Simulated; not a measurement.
## I on Cu(111): change of the work function

How does one ordered layer of I (fcc site) change the work function of Cu(111), and what dipole does each adsorbate carry?

Main program and level: unnamed code; plane-wave DFT, PBE, built-in PAW.

## (1) Set-up

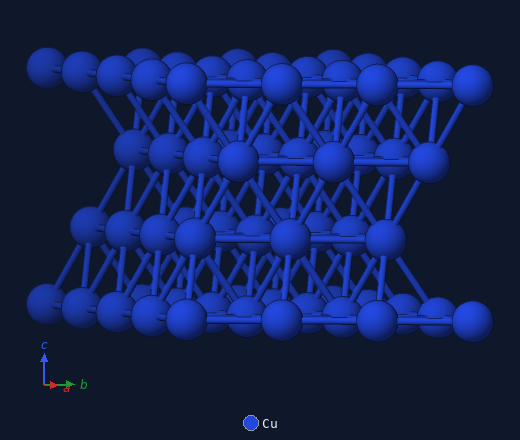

The cell as given, from the side, with the c axis up (copper blue). 4×3×1 cells are drawn. Some periodic images of atoms are drawn too.

The cell holds 4 atoms: 4 Cu. Its edges and angles: a = 2.553 Å, b = 2.553 Å, c = 24.253 Å, α = 90.0°, β = 90.0°, γ = 60.0°. Vacuum lies along c.

## (2) The clean slab

The bare slab comes first, as the zero from which every change is counted. The two lowest layers are held at bulk places and the upper ones relax. The dipole correction removes the false field that a one-sided slab makes across the periodic vacuum, so each face gets a flat vacuum level of its own.

Input file input.yaml:

```yaml
crystal:
  lattice:
    - [2.5526554801, 0.0, 0.0]
    - [1.27632774, 2.2106644929, 0.0]
    - [0.0, 0.0, 24.2527034153]
  atoms:
    - { symbol: Cu, position: [0.0, 0.0, 0.3710926508] }
    - { symbol: Cu, position: [0.3333333333, 0.3333333333, 0.4570308836] }
    - { symbol: Cu, position: [0.6666666667, 0.6666666667, 0.5429691164] }
    - { symbol: Cu, position: [0.0, 0.0, 0.6289073492] }
kpoints:
  mp_grid: { grid: [12, 12, 1] }
hamiltonian:
  xc: pbe
scf:
  occupations: { method: fermi_dirac, width: 0.1 }
  convergence: { dr2_threshold: 1.0e-08 }
efield:
  axis: 3
  dipole_correction: true
  ramp_position: 0.97
  ramp_width: 0.06
relax:
  f_tol: 0.02
  max_steps: 60
  constraints: [{ sites: [0, 1] }]
output:
  write_potential: true
  write_density: true
  volumetric_format: npy
```

The run is started by

```bash
> dft run input.yaml --threads 4 --pin off --max-ram 6144MiB --backend cpu --events-out ev --progress --plain --runs-dir out
```

Numbers of over 12 decimals in the logs are rounded to 6 here.

Output:

```text
Engine: dft, x86_64-unknown-linux-gnu
Pseudopotentials: kind: paw
Pseudopotential: Cu, paw, valence charge 19, recommended cutoff 420 eV (normal), Cu.paw
Functional definition: PBE
  parameter kappa = 0.804
  parameter beta = 0.066725
  exchange = pbe_x(kappa = kappa, mu = beta*pi^2/3)
  correlation = pbe_c(beta = beta)
Crystal: 4 atoms, lattice volume = 136.860 Å³
Basis set: ecut = 420 eV, 2739 PW (Γ), exchange–correlation on 36×36×360 points (8 copies of the dense FFT grid, shifted against one another)
Bands: 46, of which v1, the nominal top of the filled ones, is band 38 counted from 1 (37 counted from 0)
Symmetry: 6 space group operations
k-points: 19 of 144 (time reversal used)
Non-local potential: Cu, projectors of the file, l = 0: 3, l = 1: 2, l = 2: 3, l = 3: 1
PAW form: soft (Blöchl's): semilocal exchange-correlation on the pseudo side does not see the compensation charge
PAW one-centre angular grid: Cu, 590 points (default); XC on 64 Gauss nodes
Initial density: superposition of atomic densities (neutral atoms: chi_scale 0, normalization atom), corrected by the library's trained network
Initial wavefunctions: pseudopotential atomic-orbital guess
Functional: x = pbe(κ = 0.804, μ = 0.219515), c = pbe(β = 0.066725)
SCF iter   1: F=—  HF=-26499.782585 eV  |F-HF|=—  |Δ(HF+E_count)|=         —  Δρ=1.47e-3  dr2=6.66e-3  ethr=1.77e-3  p=0.000 e·Å  D=4.81e-13 V/Å  ΔV_dip=-0.00 eV  dr2_dipole=2.85e-8  V_vac-E_F(+/−)=4.73/4.73 eV  ⟨swp⟩=8.5  Hψ=3842  notcnv=0  defer=14
efield: sawtooth ramp at fractional position 0.9700 (set: `efield.ramp_position`, or a place that a band, a saddle search or an elastic batch's reference lends), width 0.0600; the density the first Hamiltonian is built on has a dipole p = 0.000 e·Å; the dipole correction subtracts the counter field D = 4.81e-13 V/Å, which shifts the + side's vacuum level by -0.00 eV against the − side's; the planar-averaged density in the ramp window peaks in size at 4.1e-5 e/Å³
preconditioner: auto → LDOS  [insulator: Δε(μ)=0.354 eV  Ē_g=8.430 eV  σ=0.100 eV  W_gap=0.62  n_scr=18 (ndim 8)  ℏωp=21.1 eV  f_vac=0.614  D(μ)=1.13/eV (n_scr^D=8)  ε∞_Penn≈7.2  β→1.0]
SCF iter   2: F=—  HF=-26499.789740 eV  |F-HF|=—  |Δ(HF+E_count)|=   7.16e-3  Δρ=2.64e-3  dr2=1.12e-2  ethr=8.77e-6  p=0.000 e·Å  D=7.48e-6 V/Å  ΔV_dip=-0.00 eV  dr2_dipole=6.74e-8  V_vac-E_F(+/−)=4.82/4.82 eV  ⟨swp⟩=2.9  Hψ=2151  notcnv=0  defer=27
SCF iter   3: F=—  HF=-26499.788177 eV  |F-HF|=—  |Δ(HF+E_count)|=   1.56e-3  Δρ=2.15e-3  dr2=3.58e-3  ethr=8.77e-6  p=-0.000 e·Å  D=-6.61e-6 V/Å  ΔV_dip=0.00 eV  dr2_dipole=3.90e-9  V_vac-E_F(+/−)=4.78/4.78 eV  ⟨swp⟩=2.0  Hψ=1532  notcnv=0  defer=27
SCF iter   4: F=—  HF=-26499.787359 eV  |F-HF|=—  |Δ(HF+E_count)|=   8.18e-4  Δρ=2.43e-4  dr2=1.31e-4  ethr=4.72e-6  p=-0.000 e·Å  D=-1.37e-6 V/Å  ΔV_dip=0.00 eV  dr2_dipole=1.43e-9  V_vac-E_F(+/−)=4.77/4.77 eV  ⟨swp⟩=2.0  Hψ=1282  notcnv=0  defer=27
SCF iter   5: F=—  HF=-26499.787342 eV  |F-HF|=—  |Δ(HF+E_count)|=   1.72e-5  Δρ=1.75e-4  dr2=3.18e-5  ethr=1.73e-7  p=-0.000 e·Å  D=-8.26e-8 V/Å  ΔV_dip=0.00 eV  dr2_dipole=1.56e-13  V_vac-E_F(+/−)=4.78/4.78 eV  ⟨swp⟩=2.1  Hψ=1339  notcnv=0  defer=27
SCF iter   6: F=—  HF=-26499.787340 eV  |F-HF|=—  |Δ(HF+E_count)|=   2.27e-6  Δρ=1.60e-4  dr2=2.49e-5  ethr=4.18e-8  p=0.000 e·Å  D=1.11e-7 V/Å  ΔV_dip=-0.00 eV  dr2_dipole=1.48e-12  V_vac-E_F(+/−)=4.78/4.78 eV  ⟨swp⟩=2.3  Hψ=1425  notcnv=0  defer=27
SCF iter   7: F=—  HF=-26499.787337 eV  |F-HF|=—  |Δ(HF+E_count)|=   2.18e-6  Δρ=5.82e-5  dr2=3.29e-6  ethr=3.27e-8  p=0.000 e·Å  D=5.48e-8 V/Å  ΔV_dip=-0.00 eV  dr2_dipole=4.23e-12  V_vac-E_F(+/−)=4.78/4.78 eV  ⟨swp⟩=2.3  Hψ=1116  notcnv=0  defer=27
SCF iter   8: F=—  HF=-26499.787328 eV  |F-HF|=—  |Δ(HF+E_count)|=   9.08e-6  Δρ=1.25e-5  dr2=1.96e-7  ethr=4.33e-9  p=-0.000 e·Å  D=-6.00e-9 V/Å  ΔV_dip=0.00 eV  dr2_dipole=1.63e-13  V_vac-E_F(+/−)=4.78/4.78 eV  ⟨swp⟩=2.1  Hψ=1233  notcnv=0  defer=27
SCF iter   9: F=-26499.787329 eV  HF=-26499.787329 eV  |F-HF|=4.49e-9  |Δ(HF+E_count)|=   1.91e-7  Δρ=2.15e-6  dr2=4.95e-9  ethr=1.32e-11  p=0.000 e·Å  D=1.07e-7 V/Å  ΔV_dip=-0.00 eV  dr2_dipole=1.44e-12  V_vac-E_F(+/−)=4.79/4.79 eV  ⟨swp⟩=8.4  Hψ=6821  notcnv=0
SCF 1 converged in 9 iterations: F = -26499.787329 eV  dr2 = 4.95e-9
  greatest PAW one-centre occupation: 1.000 electrons in one spin orbital (limit 2), on the Cu atom at site 3 (counted from 0), in its partial waves of l = 0
relax step   1: F+E_penalty+E_count = -26499.78732861 eV  Δ(F+E_penalty+E_count) = +0.000e0 eV  max|allowed force component| = 1.263e-2 eV/Å  Δτ_max = 0.0000 Å  (9 SCF iters, accepted)
NSCF: frozen V_eff on 19 k-points
the band table was solved once a step of the walk had ended and its energy, with any forces and stress, was formed, with the checks that follow a solve (4566 applications of the Hamiltonian). They found nothing against the state; the energy, forces and stress were not computed again (output.eigenvalues in the input reference)
WARN: The input density's exchange-correlation potential varies sharply where the density is thin. Do not read a vacuum level from v_tot or v_xc, or from such a field of the output density. On a cell that repeats whose density bears no net charge and no dipole along the vacuum's axis use v_es (v_loc + v_h of the components); under efield.dipole_correction with no amplitude use v_es + v_field, which holds any external [...]
SCF converged after 9 iterations
Free energy (F): -26499.787329 eV
Harris-Foulkes:  -26499.787329 eV  (|F-HF|=4.49e-9)
Internal energy: -26499.748950 eV  (E = F + TS)
E sigma→0 (E₀):  -26499.768139 eV
Entropy (-TS):   -0.038378 eV (-9.595 meV/atom)
Fermi energy:    2.702448 eV
Dipole field:    D = -0.000002 V/Å  (p = -0.000001 e·Å, saw-weighted, corrected)
Work function:   Φ+ = 4.7859 eV   Φ− = 4.7858 eV
Levels:          The Fermi level and band energies are counted from a zero that moves with the ramp; work functions are not
--- Per-component energies (eV) ---
  E_band       = -2495.104464
  E_kinetic    = 1198.592199
  E_local      = -181627.940410  (includes V_loc(G=0)·N_el)
  E_nonlocal   = 1563.718168
  E_hartree    = 89322.477322
  E_xc         = -355.976177
  E_vxc        = -459.154353  (∫ρ·V_xc dr)
  E_paw        = -6655.772122  (= ΣΔE_a)
  E_vpaw       = -1815.295397  (= ΣTr[D̂ρ^β])
  E_aug_tail   = 0.001085  (compensation charges beyond the density's cutoff)
  E_efield     = 0.000000  (sawtooth field / dipole correction)
  E_vefield    = 0.000000  (∫n·V_field dr)
  E_ewald      = 70055.150985
  E_smearing   = -0.038378  (= −TS)
  E_closure    = -0.000000  (closes the sum)
  Σ components = -26499.787329   (vs F -26499.787329, Δ=0.00e0)
--- Forces (eV/Å), atoms counted from 1 ---
  atom   1  Cu     0.00000000     0.00000000     0.01262897
  atom   2  Cu     0.00000000     0.00000000     0.00864294
  atom   3  Cu    -0.00000000     0.00000000    -0.00864301
  atom   4  Cu    -0.00000000    -0.00000000    -0.01263046
  max |Σ_I F_I| component: 1.56e-6 eV/Å
--- Band table (eV; the first three rows and the last of 19) ---
  k-point 0: bands = [... 34 lower, 0.7015, 0.9883, 0.9883, 1.1278, 1.1278, 1.4792, 2.4508, 6.9317, ... 4 higher]
  k-point 1: bands = [... 34 lower, 0.7069, 0.7722, 0.9591, 0.9858, 1.1309, 1.9111, 3.0010, 7.1104, ... 4 higher]
  k-point 2: bands = [... 34 lower, 0.6428, 0.7099, 0.9780, 1.1384, 1.2113, 2.6414, 4.1277, 7.6456, ... 4 higher]
  k-point 18: bands = [... 34 lower, 1.0442, 1.0505, 6.1270, 6.3749, 6.3749, 7.1516, 7.1516, 7.9011, ... 4 higher]
--- Relaxed structure (1 steps of the walk, 1 accepted, 0 SCFs on fresh bases) ---
  F+E_penalty+E_count = -26499.78732861 eV   max|allowed force component| = 1.263e-2 eV/Å
  atoms:
    - { symbol: Cu, position: [0.0, 0.0, 0.3710926508] }
    - { symbol: Cu, position: [0.333333, 0.333333, 0.4570308836] }
    - { symbol: Cu, position: [0.666667, 0.666667, 0.5429691164] }
    - { symbol: Cu, position: [0.0, 0.0, 0.6289073492] }
```

The job ended after 3.8 s (4 threads of Intel Xeon Platinum 8488C (Sapphire Rapids), shared host; peak memory 0.54 GiB).

Hardly anything moved in the relaxation; the energy changed by under 0.2 meV an atom.

Numbers from this step:

* energy at zero smearing: -26499.7681 eV
* work function, upper face: 4.786 eV
* dipole along the normal: -1.40e-6 e·Å

Running mean over 2.084 Å of the planar mean; the ramp of the sawtooth is left out. Table of electron's electrostatic potential energy less the Fermi level by z:

```tsv
z (Å)	electron's electrostatic potential energy less the Fermi level (eV)
3	4.79
4	4.79
5	4.78
6	4.73
7	4.11
8	-2.75
9	-8.54
10	-8.78
11	-8.83
12	-8.81
13	-8.82
14	-8.79
15	-8.69
16	-5.25
17	3.41
18	4.68
19	4.78
20	4.79
21	4.79
```

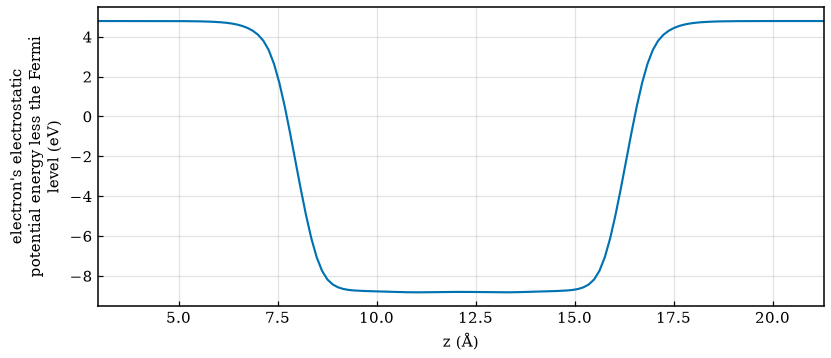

Electron's electrostatic potential energy less the Fermi level, plotted against z.

The work function of the upper face is 4.79 eV.

(Continued in part 2 of 2.)

[Logs are printed without paths, hosts, clocks, repeated set-up lines and the standing remarks that a program may print on its own settings, such as how far it seeks lower states.]

[Hosts, paths, dates, database ids (printed as entryN), source tags and the programs' standing remarks are cut or masked in the printed files.]

[Maps of the electrostatic potential energy from the program leave out the sawtooth potential of an applied field or a dipole correction, so their vacuum need not be flat; planar profiles and work functions include it.]
